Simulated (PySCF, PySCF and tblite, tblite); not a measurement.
# C₇H₇FO₂Si: telling isomers apart by computed NMR, part 2 of 4

PySCF and tblite. Atoms count from 0. Earlier steps stand in the parts before.

## 9. Averages, isomer B: properties at B97-2/pcSseg-1 in chloroform

The job: settings as JSON, then the geometry in Å.

```
{"job": {"study": "conf", "smiles": "CC1=C([SiH3])C(=O)C=C(F)C1=O", "search": {"seed": 6270, "n_embed": 45, "ff_keep": 10, "window": 2.5, "nmax": 2, "temps": [250, 298.15, 350], "t_ref": 298.15, "order": 0.001}, "level": {"nmr": {"xc": "B97-2", "basis": "pcSseg-1", "solvent": "chloroform"}, "sp": {"xc": "PBE0", "basis": "def2-SVP", "solvent": "chloroform"}}, "kind": "conf"}, "charge": 0, "multiplicity": 1}
C     -1.295238    -1.773996     0.024099
C     -0.174561    -0.791971     0.010386
C     -0.315550     0.545953     0.013547
Si    -1.874951     1.640332     0.039342
C      0.846779     1.439020    -0.010292
O      0.672651     2.645808    -0.003176
C      2.189563     0.846245    -0.046081
C      2.322327    -0.481234    -0.052615
F      3.529050    -1.053755    -0.086426
C      1.171573    -1.426160    -0.016443
O      1.335908    -2.626355    -0.005426
H     -1.103009    -2.534560     0.779698
H     -1.336604    -2.288251    -0.936588
H     -2.247942    -1.295052     0.214950
H     -1.833783     2.429914     1.264262
H     -3.067676     0.788351     0.051632
H     -1.869265     2.432332    -1.184424
H      3.041968     1.509694    -0.068102
```

Log:

```text
conformer  sym    E(xTB)   E(DFT)   G(298.15 K)  weight  dipole/D
    1     C1      0.000    0.000    0.000   1.0000    1.320

mean shielding (ppm) by class
class atoms           250 K   298.15 K      350 K
  0 C  0            165.844    165.844    165.844
  1 C  1              29.11      29.11      29.11
  2 C  2             42.783     42.783     42.783
  3 Si 3            438.304    438.304    438.304
  4 C  4             -9.634     -9.634     -9.634
  5 O  5           -350.095   -350.095   -350.095
  6 C  6             67.059     67.059     67.059
  7 C  7               17.4       17.4       17.4
  8 F  8            285.593    285.593    285.593
  9 C  9              3.023      3.023      3.023
 10 O  10          -323.308   -323.308   -323.308
 11 H  11,12,13      29.372     29.372     29.372
 12 H  14,15,16      27.585     27.585     27.585
 13 H  17            25.107     25.107     25.107
```

The search (ETKDG and KDG, MMFF94s, GFN2-xTB) embedded 45 structures, kept 1 distinct ones after the force field and 1 after xTB; 1 was carried on (window 2.5 kcal/mol at the search's own energies). Energies: PBE0/def2-SVP in chloroform with D3(BJ).

Conformer by conformer (298 K):

```csv
no.,group,mirror pair,ΔE xTB,ΔE DFT,ΔG,weight (%),μ (D),"A, B, C (GHz)"
1,C1,no,0.00,0.00,0.00,100.0,1.32,"1.52, 0.77, 0.52"
```

Energies in kcal/mol. ΔG holds xTB vibrations and rotation, symmetry numbers and mirror pairs.

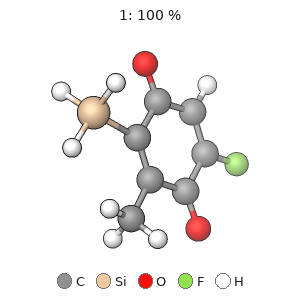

The one conformer.

Shifts against references run at the same level (¹H TMS 31.80, ¹³C TMS 186.8, ²⁹Si TMS 354.3 ppm of shielding), by class of atoms, at 298 K:

```csv
atoms,environment,average
C4,ketone carbonyl carbon,196.5
C9,ketone carbonyl carbon,183.8
C7,β carbon of a C=C–C=O unit bonded to F,169.4
C1,β carbon of a C=C–C=O unit,157.7
C2,β carbon of a C=C–C=O unit,144.1
C6,β carbon of a C=C–C=O unit,119.8
C0,allylic methyl carbon,21.0
H17,hydrogen on a β carbon of a C=C–C=O unit,6.70
"H14, H15, H16",hydrogen on a silicon bonded to C,4.22
"H11, H12, H13",hydrogen on an allylic methyl carbon,2.43
Si3,"silicon bonded to C, 3 H",-84.0
O5,ketone oxygen,-350.1 (σ)
O10,ketone oxygen,-323.3 (σ)
F8,vinylic fluorine,285.6 (σ)
```

Effective distances for nuclear Overhauser effects, ⟨r⁻⁶⟩^(−1/6) as a mean over all pairs of two classes, so longer than the nearest pair where a class holds remote atoms (Å): H11···H14 3.15.

## 10. GFN2-xTB relaxation, isomer C, conformer 1

The job: settings as JSON, then the geometry in Å.

```
{"job": {"xc": "GFN2-xTB", "basis": "xTB", "kind": "relax"}, "charge": 0, "multiplicity": 1}
C     -3.036400     0.034400     0.048200
C     -1.556300    -0.037800     0.020500
C     -0.861800    -1.194200     0.137200
C      0.606300    -1.247600     0.105300
O      1.152800    -2.348000     0.221400
C      1.348900     0.014000    -0.030200
Si     3.175400    -0.070400    -0.055000
C      0.671200     1.160400    -0.125900
F      1.294800     2.342800    -0.260200
C     -0.818100     1.237900    -0.107600
O     -1.406300     2.306700    -0.210900
H     -3.507500    -0.954600     0.158600
H     -3.423200     0.477200    -0.872300
H     -3.382100     0.653300     0.884200
H     -1.375900    -2.138700     0.241200
H      3.759500     1.283400    -0.186200
H      3.697900    -0.629600     1.224200
H      3.652100    -0.882800    -1.204100
```

Log:

```text
step      E/eV     max force
  0    -900.41986    2.498
  1    -900.52241    1.169
  2    -900.56040    0.444
  3    -900.57019    0.303
  4    -900.57941    0.217
  5    -900.58307    0.139
  6    -900.58552    0.110
  7    -900.58669    0.101
  8    -900.58802    0.108
  9    -900.58942    0.094
 10    -900.59118    0.120
 11    -900.59295    0.152
 12    -900.59459    0.127
 13    -900.59582    0.079
 14    -900.59696    0.097
 15    -900.59813    0.104
 16    -900.59913    0.097
 17    -900.59972    0.065
 18    -900.60003    0.066
 19    -900.60031    0.062
 20    -900.60071    0.053
 21    -900.60117    0.056
 22    -900.60159    0.043
 23    -900.60195    0.040
 24    -900.60195    0.040
 25    -900.60213    0.036
 26    -900.60257    0.028
 27    -900.60265    0.033
 28    -900.60278    0.028
 29    -900.60290    0.034
 30    -900.60300    0.036
 31    -900.60310    0.035
 32    -900.60320    0.037
 33    -900.60329    0.033
 34    -900.60338    0.033
 35    -900.60347    0.036
 36    -900.60356    0.022
 37    -900.60364    0.019
 38    -900.60368    0.016
 39    -900.60370    0.013
 40    -900.60373    0.012
 41    -900.60376    0.019
 42    -900.60379    0.017
 43    -900.60382    0.017
 44    -900.60385    0.014
 45    -900.60387    0.016
 46    -900.60390    0.018
 47    -900.60392    0.013
 48    -900.60394    0.011
 49    -900.60395    0.008
 50    -900.60396    0.009
 51    -900.60397    0.006
 52    -900.60397    0.004
 53    -900.60397    0.004
 54    -900.60398    0.006
 55    -900.60398    0.005
 56    -900.60398    0.003
```

The energy fell by 0.184 eV, and the atoms moved 0.07 Å (root mean square).

## 11. Shieldings, isomer C, conformer 1: B97-2/pcSseg-1 in chloroform

The job: settings as JSON, then the geometry in Å.

```
{"job": {"xc": "B97-2", "basis": "pcSseg-1", "solvent": "chloroform", "kind": "nmr", "pop": false}, "charge": 0, "multiplicity": 1}
C     -3.032059     0.012509     0.052469
C     -1.544943    -0.043045     0.031115
C     -0.837020    -1.176874     0.132848
C      0.628888    -1.207285     0.109549
O      1.265480    -2.241908     0.202309
C      1.338469     0.070659    -0.031823
Si     3.229434    -0.119852    -0.045374
C      0.626833     1.196985    -0.132969
F      1.235045     2.386335    -0.263661
C     -0.855791     1.269540    -0.114281
O     -1.457126     2.316945    -0.210021
H     -3.464572    -0.977634     0.159010
H     -3.393981     0.473572    -0.865893
H     -3.362866     0.646862     0.874153
H     -1.327902    -2.135010     0.238508
H      3.794565     1.218958    -0.189600
H      3.595416    -0.720826     1.233232
H      3.553371    -0.963611    -1.191227
```

Log:

```text
coarse grid: 16824 points
cycle   1  E = -810.1302078583  dE =  1.938e+00  |g| = 1.178e+00  |ddm| = 4.345e+00
cycle   2  E = -809.1282332898  dE =  1.002e+00  |g| = 2.536e+00  |ddm| = 4.380e+00
cycle   3  E = -810.3904823957  dE = -1.262e+00  |g| = 1.983e-01  |ddm| = 3.460e+00
cycle   4  E = -810.3971475636  dE = -6.665e-03  |g| = 1.156e-01  |ddm| = 3.075e-01
cycle   5  E = -810.3997015988  dE = -2.554e-03  |g| = 3.639e-02  |ddm| = 1.290e-01
cycle   6  E = -810.3999552989  dE = -2.537e-04  |g| = 1.111e-02  |ddm| = 3.615e-02
cycle   7  E = -810.3999760126  dE = -2.071e-05  |g| = 4.090e-03  |ddm| = 1.247e-02
cycle   8  E = -810.3999789988  dE = -2.986e-06  |g| = 1.191e-03  |ddm| = 4.736e-03
final grid: 162008 points
cycle   9  E = -810.4806028883  dE = -8.083e-05  |g| = 1.045e-02  |ddm| = 6.386e-02
cycle  10  E = -810.4805637595  dE =  3.913e-05  |g| = 1.780e-02  |ddm| = 2.539e-02
cycle  11  E = -810.4806190518  dE = -5.529e-05  |g| = 2.485e-03  |ddm| = 1.832e-02
cycle  12  E = -810.4806202135  dE = -1.162e-06  |g| = 7.356e-04  |ddm| = 2.743e-03
cycle  13  E = -810.4806202988  dE = -8.522e-08  |g| = 1.478e-04  |ddm| = 7.110e-04
cycle  14  E = -810.4806203027  dE = -3.901e-09  |g| = 6.830e-05  |ddm| = 1.947e-04
cycle  15  E = -810.4806203036  dE = -9.070e-10  |g| = 2.440e-05  |ddm| = 7.297e-05
converged SCF energy = -810.4806203036

GIAO shielding tensors (ppm)
atom      isotropic    diamagn.    paramagn.     s11        s22        s33       span
  0 C      166.463     243.236     -76.774    156.505    161.922    180.962     24.457
  1 C       34.536     267.736    -233.200    -75.270     31.928    146.949    222.218
  2 C       50.650     254.233    -203.583    -49.671     75.278    126.344    176.016
  3 C       -8.762     251.221    -259.983    -83.473    -53.504    110.691    194.165
  4 O     -354.515     402.386    -756.901  -1038.118   -361.500    336.072   1374.191
  5 C       61.380     264.805    -203.425    -29.129     74.517    138.752    167.881
  6 Si     441.841     880.659    -438.818    430.974    442.786    451.764     20.790
  7 C       14.954     252.096    -237.142    -91.875     59.103     77.635    169.511
  8 F      268.278     477.677    -209.399    193.356    234.448    377.029    183.673
  9 C        2.585     250.319    -247.734    -85.709     -8.407    101.872    187.581
 10 O     -322.228     397.343    -719.571  -1008.320   -371.288    412.924   1421.244
 11 H       29.800      28.387       1.413     25.663     28.872     34.865      9.202
 12 H       29.399      27.376       2.024     25.572     27.576     35.049      9.478
 13 H       29.399      27.371       2.029     25.580     27.565     35.054      9.474
 14 H       24.921      33.182      -8.261     22.620     22.884     29.259      6.639
 15 H       27.591      28.379      -0.788     23.563     27.344     31.866      8.303
 16 H       27.648      28.658      -1.010     24.551     25.842     32.552      8.000
 17 H       27.649      28.658      -1.009     24.554     25.840     32.553      7.999
```

Run time: 38 s. Hardware: 1 thread of AMD EPYC 7B13, shared host; peak memory 1.2 GiB.

This run: HOMO -7.84 eV, LUMO -3.79 eV; dipole 2.25 D.

## 12. Single-point energy, isomer C, conformer 1: PBE0/def2-SVP in chloroform

Changed since step 11:

```diff
@@ -1,2 +1,2 @@
-{"job": {"xc": "B97-2", "basis": "pcSseg-1", "solvent": "chloroform", "kind": "nmr", "pop": false}, "charge": 0, "multiplicity": 1}
+{"job": {"xc": "PBE0", "basis": "def2-SVP", "solvent": "chloroform", "kind": "sp"}, "charge": 0, "multiplicity": 1}
 C     -3.032059     0.012509     0.052469
```

Log:

```text
coarse grid: 16824 points
cycle   1  E = -809.1551279241  dE =  1.910e+00  |g| = 1.136e+00  |ddm| = 5.014e+00
cycle   2  E = -808.2674092896  dE =  8.877e-01  |g| = 2.393e+00  |ddm| = 4.914e+00
cycle   3  E = -809.4114283651  dE = -1.144e+00  |g| = 1.679e-01  |ddm| = 3.790e+00
cycle   4  E = -809.4161141078  dE = -4.686e-03  |g| = 1.035e-01  |ddm| = 2.985e-01
cycle   5  E = -809.4182954373  dE = -2.181e-03  |g| = 3.006e-02  |ddm| = 1.357e-01
cycle   6  E = -809.4184836748  dE = -1.882e-04  |g| = 8.775e-03  |ddm| = 3.593e-02
cycle   7  E = -809.4184971545  dE = -1.348e-05  |g| = 3.392e-03  |ddm| = 1.186e-02
cycle   8  E = -809.4184992320  dE = -2.078e-06  |g| = 1.065e-03  |ddm| = 4.672e-03
final grid: 162008 points
cycle   9  E = -809.5397512893  dE = -1.439e-05  |g| = 1.444e-02  |ddm| = 6.017e-02
cycle  10  E = -809.5396209740  dE =  1.303e-04  |g| = 2.937e-02  |ddm| = 4.878e-02
cycle  11  E = -809.5397942368  dE = -1.733e-04  |g| = 1.883e-03  |ddm| = 3.461e-02
cycle  12  E = -809.5397950425  dE = -8.056e-07  |g| = 2.142e-04  |ddm| = 2.002e-03
cycle  13  E = -809.5397950487  dE = -6.230e-09  |g| = 1.227e-04  |ddm| = 3.733e-04
cycle  14  E = -809.5397950511  dE = -2.419e-09  |g| = 4.303e-05  |ddm| = 1.595e-04
cycle  15  E = -809.5397950515  dE = -3.845e-10  |g| = 1.624e-05  |ddm| = 6.884e-05
converged SCF energy = -809.5397950515
```

It took 14 s on 1 thread of AMD EPYC 7B13, shared host; peak memory 0.86 GiB.

In short: HOMO -7.97 eV, LUMO -3.63 eV; dipole 2.24 D.

## 13. Boltzmann average, isomer C: properties at B97-2/pcSseg-1 in chloroform

The job: settings as JSON, then the geometry in Å.

```
{"job": {"study": "conf", "smiles": "CC1=CC(=O)C([SiH3])=C(F)C1=O", "search": {"seed": 6270, "n_embed": 45, "ff_keep": 10, "window": 2.5, "nmax": 2, "temps": [250, 298.15, 350], "t_ref": 298.15, "order": 0.001}, "level": {"nmr": {"xc": "B97-2", "basis": "pcSseg-1", "solvent": "chloroform"}, "sp": {"xc": "PBE0", "basis": "def2-SVP", "solvent": "chloroform"}}, "kind": "conf"}, "charge": 0, "multiplicity": 1}
C     -3.032059     0.012509     0.052469
C     -1.544943    -0.043045     0.031115
C     -0.837020    -1.176874     0.132848
C      0.628888    -1.207285     0.109549
O      1.265480    -2.241908     0.202309
C      1.338469     0.070659    -0.031823
Si     3.229434    -0.119852    -0.045374
C      0.626833     1.196985    -0.132969
F      1.235045     2.386335    -0.263661
C     -0.855791     1.269540    -0.114281
O     -1.457126     2.316945    -0.210021
H     -3.464572    -0.977634     0.159010
H     -3.393981     0.473572    -0.865893
H     -3.362866     0.646862     0.874153
H     -1.327902    -2.135010     0.238508
H      3.794565     1.218958    -0.189600
H      3.595416    -0.720826     1.233232
H      3.553371    -0.963611    -1.191227
```

Log:

```text
conformer  sym    E(xTB)   E(DFT)   G(298.15 K)  weight  dipole/D
    1     Cs      0.000    0.000    0.000   1.0000    2.240

mean shielding (ppm) by class
class atoms           250 K   298.15 K      350 K
  0 C  0            166.463    166.463    166.463
  1 C  1             34.536     34.536     34.536
  2 C  2              50.65      50.65      50.65
  3 C  3             -8.762     -8.762     -8.762
  4 O  4           -354.515   -354.515   -354.515
  5 C  5              61.38      61.38      61.38
  6 Si 6            441.841    441.841    441.841
  7 C  7             14.954     14.954     14.954
  8 F  8            268.278    268.278    268.278
  9 C  9              2.586      2.586      2.586
 10 O  10          -322.228   -322.228   -322.228
 11 H  11,12,13      29.533     29.533     29.533
 12 H  14            24.921     24.921     24.921
 13 H  15,16,17      27.629     27.629     27.629
```

The search (ETKDG and KDG, MMFF94s, GFN2-xTB) embedded 45 structures, kept 1 distinct ones after the force field and 1 after xTB; 1 was carried on (window 2.5 kcal/mol at the search's own energies). Energies: PBE0/def2-SVP in chloroform with D3(BJ).

The conformers at 298 K:

```csv
no.,group,mirror pair,ΔE xTB,ΔE DFT,ΔG,weight (%),μ (D),"A, B, C (GHz)"
1,Cs,no,0.00,0.00,0.00,100.0,2.24,"1.51, 0.79, 0.52"
```

Energies in kcal/mol. ΔG holds xTB vibrations and rotation, symmetry numbers and mirror pairs.

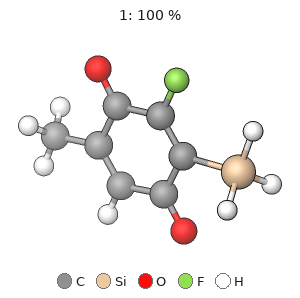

The one conformer.

Shifts against references run at the same level (¹H TMS 31.80, ¹³C TMS 186.8, ²⁹Si TMS 354.3 ppm of shielding), by class of atoms, at 298 K:

```csv
atoms,environment,average
C3,ketone carbonyl carbon,195.6
C9,ketone carbonyl carbon,184.2
C7,β carbon of a C=C–C=O unit bonded to F,171.9
C1,β carbon of a C=C–C=O unit,152.3
C2,β carbon of a C=C–C=O unit,136.2
C5,β carbon of a C=C–C=O unit,125.5
C0,allylic methyl carbon,20.4
H14,hydrogen on a β carbon of a C=C–C=O unit,6.88
"H15, H16, H17",hydrogen on a silicon bonded to C,4.17
"H11, H12, H13",hydrogen on an allylic methyl carbon,2.27
O4,ketone oxygen,-354.5 (σ)
O10,ketone oxygen,-322.2 (σ)
Si6,"silicon bonded to C, 3 H",-87.6
F8,vinylic fluorine,268.3 (σ)
```

Effective distances for nuclear Overhauser effects, ⟨r⁻⁶⟩^(−1/6) as a mean over all pairs of two classes, so longer than the nearest pair where a class holds remote atoms (Å): H11···H14 2.82.

## 14. GFN2-xTB relaxation, isomer D, conformer 1

The job: settings as JSON, then the geometry in Å.

```
{"job": {"xc": "GFN2-xTB", "basis": "xTB", "kind": "relax"}, "charge": 0, "multiplicity": 1}
C      3.035700     0.197400     0.031400
C      1.532600     0.116900    -0.045100
C      0.837300     0.295600    -1.147600
F      1.441000     0.595200    -2.326900
C     -0.651300     0.211400    -1.216200
O     -1.245100     0.395300    -2.284300
C     -1.359500    -0.100000     0.040400
Si    -3.183900    -0.208400    -0.025000
C     -0.649500    -0.295600     1.171100
C      0.816300    -0.202700     1.223400
O      1.406700    -0.386200     2.275000
H      3.329800     0.980600     0.734900
H      3.447500    -0.750200     0.377000
H      3.474100     0.435300    -0.943700
H     -3.699400    -0.526200     1.332700
H     -3.794100     1.086500    -0.409300
H     -3.626000    -1.307100    -0.924000
H     -1.120900    -0.531300     2.124500
```

Log:

```text
step      E/eV     max force
  0    -900.34492    2.343
  1    -900.43128    1.688
  2    -900.48101    0.401
  3    -900.48850    0.393
  4    -900.49490    0.223
  5    -900.50085    0.164
  6    -900.50298    0.125
  7    -900.50469    0.096
  8    -900.50575    0.109
  9    -900.50693    0.103
 10    -900.50851    0.090
 11    -900.51040    0.120
 12    -900.51236    0.126
 13    -900.51389    0.099
 14    -900.51490    0.066
 15    -900.51571    0.069
 16    -900.51648    0.070
 17    -900.51709    0.071
 18    -900.51755    0.077
 19    -900.51799    0.078
 20    -900.51859    0.072
 21    -900.51941    0.083
 22    -900.52032    0.085
 23    -900.52110    0.062
 24    -900.52168    0.053
 25    -900.52214    0.062
 26    -900.52251    0.059
 27    -900.52278    0.045
 28    -900.52298    0.036
 29    -900.52298    0.036
 30    -900.52306    0.027
 31    -900.52318    0.018
 32    -900.52320    0.017
 33    -900.52324    0.015
 34    -900.52328    0.016
 35    -900.52330    0.016
 36    -900.52333    0.016
 37    -900.52334    0.012
 38    -900.52336    0.009
 39    -900.52337    0.009
 40    -900.52338    0.011
 41    -900.52339    0.009
 42    -900.52340    0.008
 43    -900.52341    0.008
 44    -900.52341    0.006
 45    -900.52342    0.005
 46    -900.52342    0.004
```

Relaxing gained 0.178 eV and moved the atoms by 0.08 Å on average (rms).

## 15. Shieldings, isomer D, conformer 1: B97-2/pcSseg-1 in chloroform

The job: settings as JSON, then the geometry in Å.

```
{"job": {"xc": "B97-2", "basis": "pcSseg-1", "solvent": "chloroform", "kind": "nmr", "pop": false}, "charge": 0, "multiplicity": 1}
C      3.020244     0.205051     0.003936
C      1.534152     0.109549    -0.025349
C      0.792075     0.293387    -1.130453
F      1.381125     0.582706    -2.304745
C     -0.679211     0.200692    -1.165414
O     -1.335876     0.369237    -2.174157
C     -1.339116    -0.114111     0.110869
Si    -3.228022    -0.203057    -0.072384
C     -0.616590    -0.300717     1.220096
C      0.853651    -0.209337     1.257748
O      1.483093    -0.384622     2.281679
H      3.320272     0.973696     0.715438
H      3.437747    -0.736482     0.359250
H      3.421237     0.437405    -0.978068
H     -3.742768    -0.520585     1.261198
H     -3.691824     1.106463    -0.517047
H     -3.531807    -1.269794    -1.019733
H     -1.087141    -0.533164     2.165480
```

Log:

```text
coarse grid: 16824 points
cycle   1  E = -810.1386858573  dE =  1.921e+00  |g| = 1.161e+00  |ddm| = 4.346e+00
cycle   2  E = -809.1845565456  dE =  9.541e-01  |g| = 2.486e+00  |ddm| = 4.340e+00
cycle   3  E = -810.3890252539  dE = -1.204e+00  |g| = 1.920e-01  |ddm| = 3.403e+00
cycle   4  E = -810.3952934939  dE = -6.268e-03  |g| = 1.113e-01  |ddm| = 2.935e-01
cycle   5  E = -810.3978118199  dE = -2.518e-03  |g| = 3.043e-02  |ddm| = 1.214e-01
cycle   6  E = -810.3980120795  dE = -2.003e-04  |g| = 8.965e-03  |ddm| = 3.329e-02
cycle   7  E = -810.3980273681  dE = -1.529e-05  |g| = 3.916e-03  |ddm| = 1.068e-02
cycle   8  E = -810.3980304854  dE = -3.117e-06  |g| = 1.134e-03  |ddm| = 4.599e-03
final grid: 162008 points
cycle   9  E = -810.4783290878  dE = -7.965e-05  |g| = 1.006e-02  |ddm| = 5.947e-02
cycle  10  E = -810.4782991386  dE =  2.995e-05  |g| = 1.643e-02  |ddm| = 2.319e-02
cycle  11  E = -810.4783435438  dE = -4.441e-05  |g| = 2.313e-03  |ddm| = 1.652e-02
cycle  12  E = -810.4783444772  dE = -9.334e-07  |g| = 7.488e-04  |ddm| = 2.562e-03
cycle  13  E = -810.4783445652  dE = -8.797e-08  |g| = 1.276e-04  |ddm| = 6.917e-04
cycle  14  E = -810.4783445683  dE = -3.071e-09  |g| = 5.742e-05  |ddm| = 1.730e-04
cycle  15  E = -810.4783445690  dE = -7.260e-10  |g| = 2.074e-05  |ddm| = 6.554e-05
converged SCF energy = -810.4783445690

GIAO shielding tensors (ppm)
atom      isotropic    diamagn.    paramagn.     s11        s22        s33       span
  0 C      174.569     240.577     -66.008    160.960    179.560    183.188     22.228
  1 C       52.849     267.952    -215.103    -40.792     59.467    139.873    180.665
  2 C       22.014     251.037    -229.022    -66.283     53.177     79.149    145.432
  3 F      295.994     478.234    -182.240    237.053    252.047    398.883    161.831
  4 C       -1.019     252.158    -253.177    -85.001    -24.464    106.408    191.409
  5 O     -324.758     398.398    -723.156   -990.665   -359.742    376.134   1366.799
  6 C       37.821     263.775    -225.954    -62.864     30.492    145.833    208.697
  7 Si     427.059     880.933    -453.874    401.586    427.010    452.580     50.994
  8 C       38.841     255.065    -216.224    -75.143     60.699    130.966    206.108
  9 C       -4.849     249.693    -254.542    -83.888    -35.537    104.877    188.765
 10 O     -354.859     400.863    -755.722  -1056.941   -371.318    363.682   1420.624
 11 H       29.751      26.721       3.031     25.656     27.234     36.364     10.707
 12 H       29.743      26.733       3.010     25.632     27.248     36.349     10.717
 13 H       29.238      28.360       0.878     23.911     29.648     34.156     10.245
 14 H       27.945      28.610      -0.665     24.646     26.791     32.397      7.751
 15 H       27.466      28.774      -1.308     24.374     26.040     31.984      7.610
 16 H       27.465      28.774      -1.309     24.373     26.039     31.983      7.610
 17 H       24.602      32.592      -7.990     21.820     22.632     29.355      7.535
```

Wall time 39 s (1 thread of AMD EPYC 7B13, shared host); peak memory 1.3 GiB.

This run: HOMO -7.83 eV, LUMO -3.82 eV; dipole 1.41 D.

[end of part 2 of 4]
